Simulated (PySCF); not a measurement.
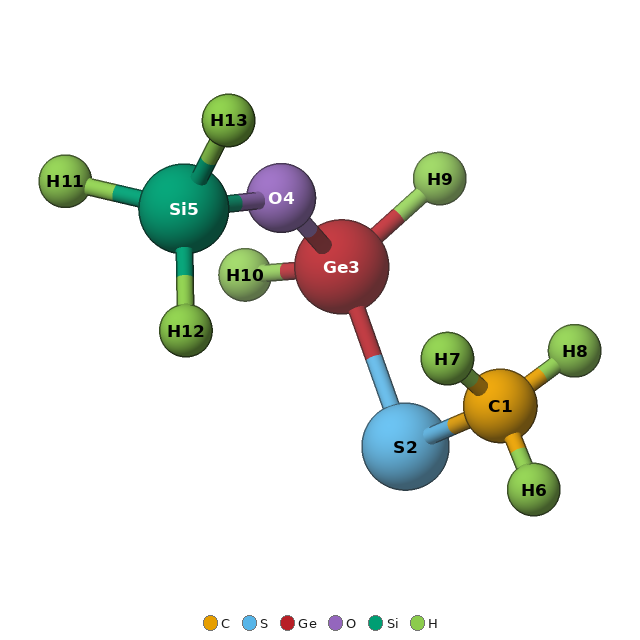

The computed structure is the end point of a GFN2-xTB optimisation. No frequency run is at hand to confirm it as a minimum. Properties computed with B3LYP/pcJ-1 (pcSseg-1 on Ge) indirect spin-spin coupling, non-relativistic, gas phase (PySCF 2.14.0). Isotopes: 13C, 1H, 17O, 33S, 29Si.

Give the spin–spin coupling constants of these pairs, with the number of bonds between them: O4/Si5, Si5/H13, Si5/H11, Si5/H12, Si5/H10, Si5/H9.

| pair | bonds apart | J (Hz) |
| --- | --- | --- |
| O4, Si5 | 1 | −21.7 |
| Si5, H13 | 1 | −239.5 |
| Si5, H11 | 1 | −228.3 |
| Si5, H12 | 1 | −218.4 |
| Si5, H10 | 3 | 0.6 |
| Si5, H9 | 3 | −7.2 |

The geometry is semi-empirical. Around Ge, Si such bond lengths and angles can be off by a tenth of an ångström or more and by several degrees, and values that hang on the shape move with them.

The PySCF run behind this (13 atoms in its input) needed 51 s (wall time) on one thread of Arm Neoverse V1, with a peak memory of 1 GiB. The host was shared, so the time is rough.
